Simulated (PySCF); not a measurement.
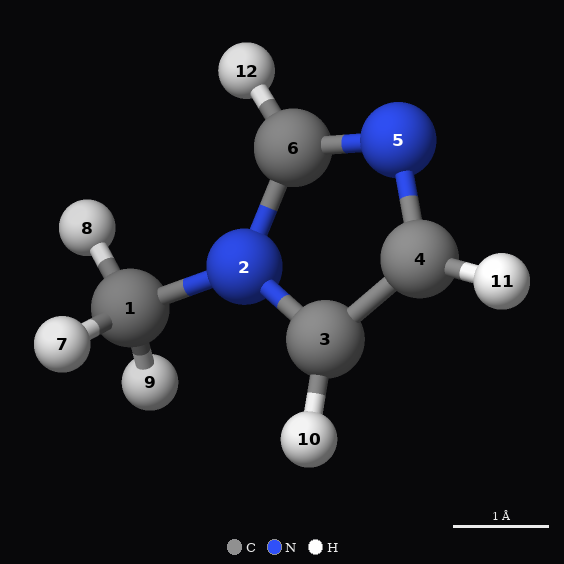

The atoms are numbered. The geometry was computed by an optimisation with PBE0-D3(BJ)/def2-SVP. No frequency run is at hand to confirm it as a minimum.

List the bonds and their lengths.

```csv
bond,length (Å),order
C1–N2,1.439,single
C1–H7,1.101,single
C1–H8,1.098,single
C1–H9,1.101,single
N2–C3,1.373,aromatic
N2–C6,1.362,aromatic
C3–C4,1.375,aromatic
C3–H10,1.088,single
C4–N5,1.365,aromatic
C4–H11,1.090,single
N5–C6,1.309,aromatic
C6–H12,1.091,single
```

Cost: the PBE0-D3(BJ)/def2-SVP geometry optimisation behind this (12 atoms in its input) took 1.9 min (wall time) on one thread (processor not recorded).
